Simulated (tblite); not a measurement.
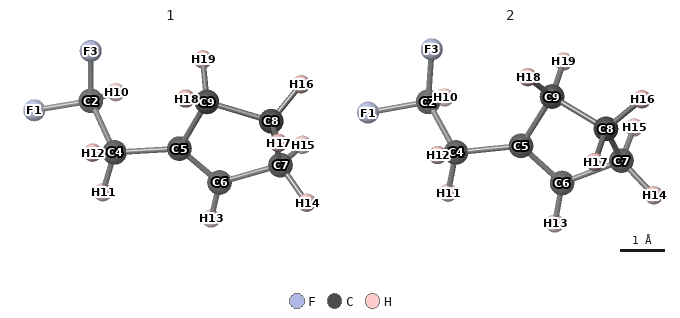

Two geometries of C7H10F2, drawn at one scale. One is the start of a relaxation, the other its converged end. A ball-and-stick model, seen at a tilt.

All numbers below come from tblite 0.8.0, GFN2-xTB geometry optimisation, gas phase. 

Q: Which geometry has the lower energy?

A: Structure 1 is the relaxed one. The atom that moves furthest after the best rigid fit is H17 (0.69 Å). Largest moves by element: H 0.69 Å, F 0.40 Å, C 0.29 Å. Some distances before and after: C2–F3 1.410 → 1.355 Å, F1–C2 1.396 → 1.358 Å, C8–H17 1.121 → 1.090 Å, C5–C6 1.354 → 1.325 Å. Bond angles that change, for instance: H14–C7–H15 115.4° → 107.4°, C7–C8–C9 97.8° → 105.4°, F3–C2–H10 113.0° → 107.7°. Groups turn about C7–C8 by about 30°, C8–C9 by about 30°, C6–C7 by about 20°. The energy falls by 49.2 kJ/mol in 89 geometry steps.

The GFN2-xTB geometry optimisation behind this (19 atoms in its input) took 0.95 s (wall time) on one thread of Arm Neoverse N1, with a peak memory of 0.18 GiB. The host was shared with other jobs.
